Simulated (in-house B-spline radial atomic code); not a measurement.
The Np¹¹⁺ ion in the configuration [Xe] 4f14 5d10 6s2 6p2 (high spin). Level of theory: scalar-relativistic (spin-free one-electron X2C) AM05, spin-polarised, spherical fractional occupations, Fermi nucleus, basis-set limit. Computed with an in-house B-spline radial code. Radial functions and radii carry no picture-change correction.

Wanted: the radial probability densities P² of 6p up and 6s up.

6s up: outer maximum at 1.25 bohr, ⟨r⟩ = 1.29 bohr, 5 nodes, eigenvalue −197.5 eV; 6p up: outer maximum at 1.41 bohr, ⟨r⟩ = 1.45 bohr, 4 nodes, eigenvalue −163.6 eV.

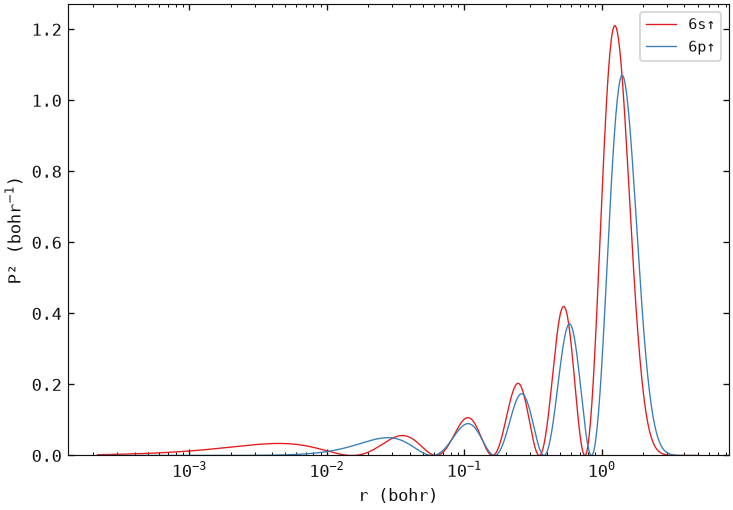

The calculation behind this took 0.22 s (wall time) on one thread (processor not recorded).
